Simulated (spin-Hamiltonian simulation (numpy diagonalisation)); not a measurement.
# Energy levels of a spin-3/2 vacancy in a magnetic field

Levels of a spin Hamiltonian for a vacancy with spin 3/2 with the field along y. Spin S = 3/2; g = 2.0029; no zero-field splitting.

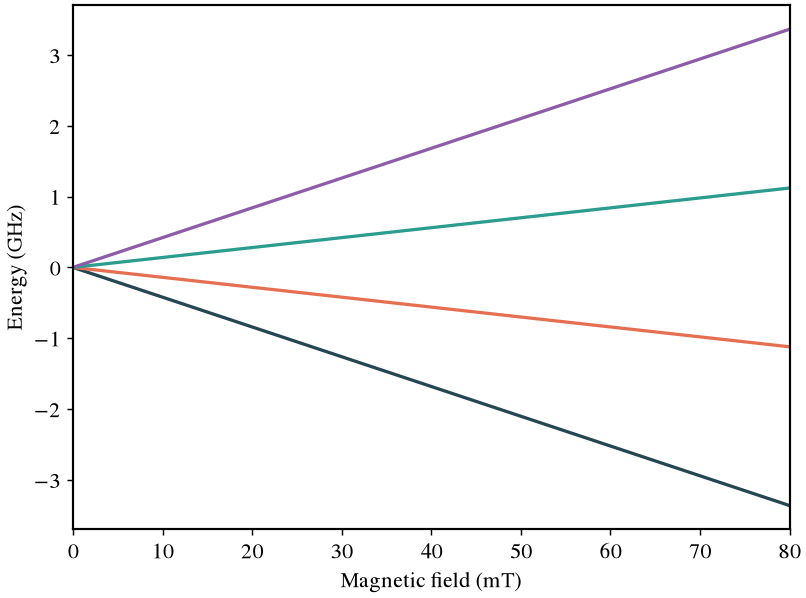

The diagram has 4 levels: 2S + 1 = 4 for the electron spin; the nucleus is left out. At zero field they coincide.

Unless a measurement is named, the values are calculated.
